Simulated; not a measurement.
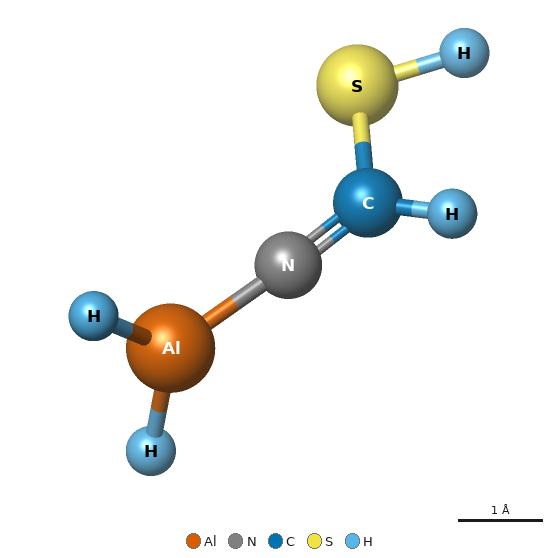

The structure as it stands in the input.

Input file:

```yaml
crystal:
  periodic: [false, false, false]
  atoms:
    - {symbol: Al, position_ang: [-0.190717, 1.924754, -0.484578]}
    - {symbol: N, position_ang: [-0.228509, 0.224813, -0.075597]}
    - {symbol: C, position_ang: [-0.177066, -0.976370, 0.218048]}
    - {symbol: S, position_ang: [1.343997, -1.842378, 0.502646]}
    - {symbol: H, position_ang: [-0.125443, 2.305628, -2.016223]}
    - {symbol: H, position_ang: [-0.257698, 2.962720, 0.704287]}
    - {symbol: H, position_ang: [-1.060287, -1.619822, 0.330618]}
    - {symbol: H, position_ang: [0.787924, -3.036447, 0.765000]}
basis:
  gaussian: {orbitals: "6-31G*"}
hamiltonian: {xc: {name: BLYP}, dispersion: d3bj}
md: {timestep: 1 fs, n_steps: 50, ensemble: nvt_langevin, temperature: 1000, initial_velocities: maxwell_boltzmann, friction: 0.01, seed: 290}
```

It was started with:

```sh
dft run in.yaml --threads 2 --pin off --events-out ev --progress --plain --max-ram 4352MiB
```

What the program printed (its end):

```
mean field -20021.72686269 eV, -735.7848909900 hartree, gradient 2.2e-5 eV, S^2 0.000000; 1 other end points of the search recorded, 0 dependent functions left out
the calculation of the forces begins
reference -20021.72723825 eV, -735.7849047917 hartree; 23, 23 occupied and 53, 53 virtual orbitals, 937 factors
md step    50: t =    50.00 fs  T =   630.7 K  F+E_penalty+E_count = -20022.08465721 eV  E_kin = 0.652191 eV  (30 SCF iters, 3 dispersion substeps)
Total energy: -20022.08503277 eV, -735.7980534975 hartree
Atom 0 at     0.031850     1.814117    -0.566848 Å, force    -0.563125    -0.088938     0.941313 eV/Å
Atom 1 at    -0.502494     0.129018    -0.172947 Å, force     0.208861    -4.282711     0.518905 eV/Å
Atom 2 at    -0.329250    -1.149873     0.114459 Å, force    -0.067302     3.292635     0.275335 eV/Å
Atom 3 at     1.412248    -1.877039     0.392213 Å, force    -0.787254     0.738110    -0.129988 eV/Å
Atom 4 at     0.275950     2.399513    -2.018948 Å, force     0.050641    -0.128990    -0.080930 eV/Å
Atom 5 at    -0.223749     2.633389     0.813013 Å, force     0.285032     0.060103    -0.439212 eV/Å
Atom 6 at    -1.107053    -1.938553     0.473466 Å, force     0.731743     1.378671    -0.911251 eV/Å
Atom 7 at     0.968623    -2.972665    -0.222878 Å, force     0.141404    -0.968880    -0.174172 eV/Å
Dipole moment:    -0.037759    -0.285661    -0.136002 e Å
```

The run converged.

Timing: the calculation behind this (8 atoms in its input) needed 66 s on 2 threads of Arm Neoverse V1. The host was shared, and the program was a development build.
